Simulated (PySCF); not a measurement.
# NMR shielding calculation, with input and output: C$_{7}$H$_{6}$

The run: NMR shielding calculation of C$_{7}$H$_{6}$. Method and program: GIAO SCAN/6-311G** NMR shielding, non-relativistic, gas phase (PySCF 2.14.0).

The run did not end well. The geometry comes from this level: GFN2-xTB.

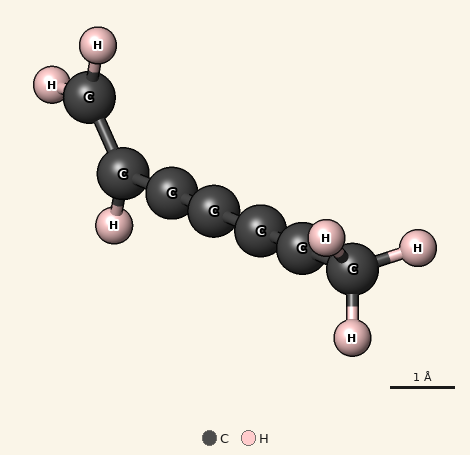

The input geometry (ball-and-stick view, seen at a tilt). Bond lengths as drawn: C–C 1.21 to 1.44 Å and C–H 1.08 to 1.09 Å.

## The input
```
{"job": {"kind": "nmr", "xc": "SCAN", "basis": "6-311G**", "pop": false, "scf": {"diis": false, "max_cycle": 66}}, "charge": 0, "multiplicity": 1}
C     -3.646567     0.746841    -0.335037
C     -2.867586    -0.330511    -0.394411
C     -1.467281    -0.280636    -0.323611
C     -0.256577    -0.255365    -0.257148
C      1.095420    -0.218890    -0.185707
C      2.301304    -0.186689    -0.120880
C      3.740245    -0.147429    -0.048648
H     -4.718863     0.669467    -0.388371
H     -3.233515     1.736552    -0.231458
H     -3.293928    -1.322154    -0.500703
H      4.127573    -1.117779     0.263831
H      4.059540     0.608514     0.669662
H      4.155845     0.098565    -1.026495
```

The first line tells a small driver script what to run in PySCF; the rest is the geometry in Å.

Machine: 1 CPU thread, shared host.

Launched with:
```bash
OMP_NUM_THREADS=1 python <driver script> task.json out
```

## Log
```
final grid: 110688 points
cycle   1  E = -270.0707139400  dE =  8.726e-01  |g| = 4.918e-01  |ddm| = 7.319e+00
cycle   2  E = -270.0732487975  dE = -2.535e-03  |g| = 4.756e-01  |ddm| = 4.496e+00
cycle   3  E = -270.0106340405  dE =  6.261e-02  |g| = 6.836e-01  |ddm| = 1.718e+00
cycle   4  E = -269.5486394480  dE =  4.620e-01  |g| = 1.425e+00  |ddm| = 2.043e+00
cycle   5  E = -267.9733114848  dE =  1.575e+00  |g| = 2.727e+00  |ddm| = 3.959e+00
cycle   6  E = -250.3894759208  dE =  1.758e+01  |g| = 5.893e+00  |ddm| = 3.366e+01
cycle   7  E = -208.2615096399  dE =  4.213e+01  |g| = 1.207e+01  |ddm| = 7.212e+01
cycle   8  E = -105.0963139206  dE =  1.032e+02  |g| = 1.738e+01  |ddm| = 3.155e+02
cycle   9  E = -73.2303591143  dE =  3.187e+01  |g| = 1.651e+01  |ddm| = 3.526e+02
cycle  10  E = 100.5903168690  dE =  1.738e+02  |g| = 2.105e+01  |ddm| = 4.344e+02
[... 46 cycles left out ...]
cycle  57  E = 16.4378371693  dE = -6.044e+01  |g| = 2.049e+01  |ddm| = 4.149e+02
cycle  58  E = 76.8784645199  dE =  6.044e+01  |g| = 2.138e+01  |ddm| = 4.149e+02
cycle  59  E = 16.4378371692  dE = -6.044e+01  |g| = 2.049e+01  |ddm| = 4.149e+02
cycle  60  E = 76.8784645199  dE =  6.044e+01  |g| = 2.138e+01  |ddm| = 4.149e+02
cycle  61  E = 16.4378371693  dE = -6.044e+01  |g| = 2.049e+01  |ddm| = 4.149e+02
cycle  62  E = 76.8784645199  dE =  6.044e+01  |g| = 2.138e+01  |ddm| = 4.149e+02
cycle  63  E = 16.4378371693  dE = -6.044e+01  |g| = 2.049e+01  |ddm| = 4.149e+02
cycle  64  E = 76.8784645199  dE =  6.044e+01  |g| = 2.138e+01  |ddm| = 4.149e+02
cycle  65  E = 16.4378371693  dE = -6.044e+01  |g| = 2.049e+01  |ddm| = 4.149e+02
cycle  66  E = 76.8784645199  dE =  6.044e+01  |g| = 2.138e+01  |ddm| = 4.149e+02
SCF not converged, last energy = 76.8784645199
```

## What the run reported

| quantity | value |
| --- | --- |
| outcome | not converged |
| total energy | 76.878465 hartree |
| HOMO | −118.84 eV |
| LUMO | −118.35 eV |
| dipole moment | 666.75 D |
| wall time | 85 s |
| peak memory | 0.46 GiB |

## Diagnosis

Some settings of this run were drawn to be unusual or wrong. The run did not converge. At least one of its steps failed, so the values that rest on that step are not results.

Hardware used: one thread of Arm Neoverse V1. The machine was shared with other jobs.
